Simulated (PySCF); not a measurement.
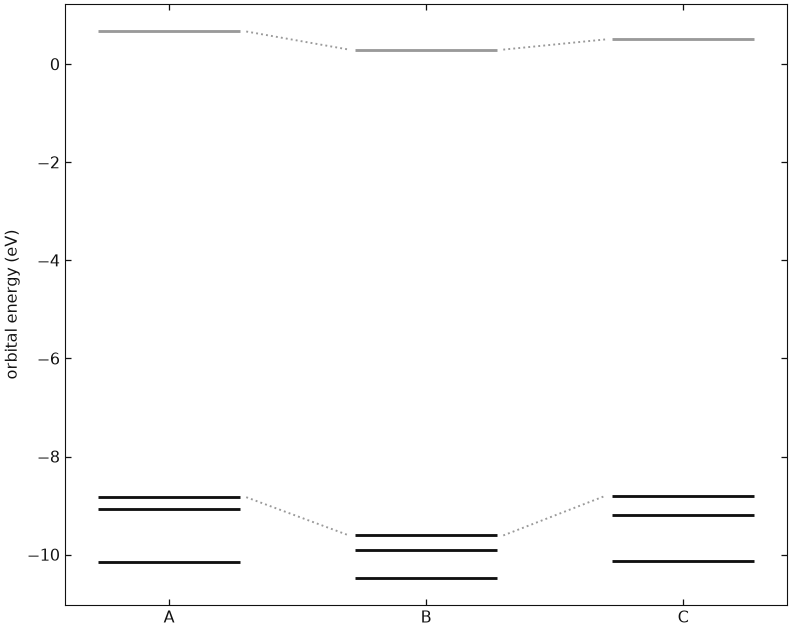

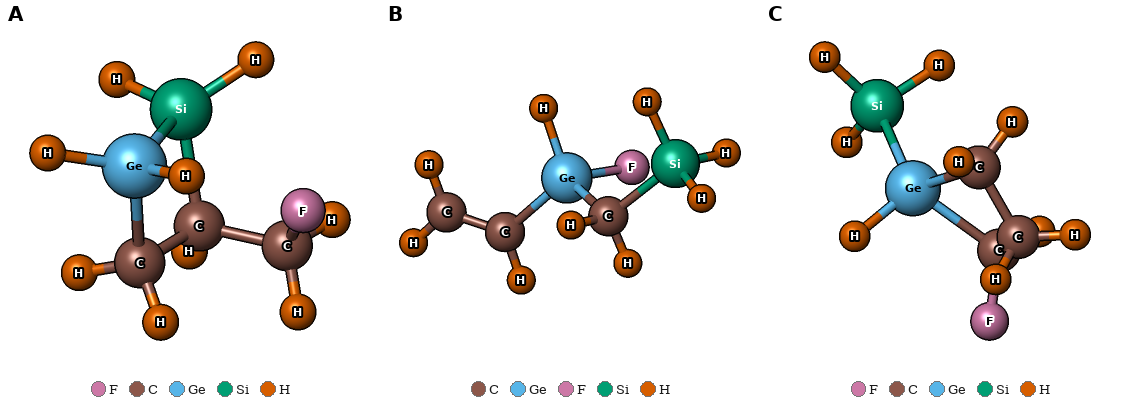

Related molecules: A is C₃H₉FGeSi, SMILES FC[C@H]1[CH2][GeH2][SiH2]1, singlet; B is C₃H₉FGeSi, SMILES C=[CH][Ge@H]([F])[CH2][SiH3], singlet; C is C₃H₉FGeSi, SMILES F[C@@H]1C[CH2][Ge@H]1[SiH3], singlet. Frontier orbital energies, CAM-B3LYP/def2-SVPD in PySCF, at a GFN2-xTB geometry (no frequency check); drawn are at most three filled levels and, in grey, the LUMO with any level within 0.03 eV of it; dotted lines join the HOMOs and the LUMOs.

**What does the change do to the frontier levels?**

From A to B the HOMO falls by 0.78 eV and the LUMO falls by 0.37 eV, so the separation goes from 9.50 to 9.91 eV. From A to C the HOMO hardly moves and the LUMO falls by 0.16 eV, so the separation goes from 9.50 to 9.30 eV.

Caveats, for all or some of the runs: empty levels above zero depend strongly on the basis; one conformer of a flexible molecule; the tight-binding geometry is rougher than a DFT one and adds to the error.

Time and hardware: 3 timed runs behind this (TDDFT CAM-B3LYP/def2-SVPD; inputs of 15 atoms) took 93 to 98 s of wall time each, on one thread of Arm Neoverse N1. The hosts were shared with other jobs.
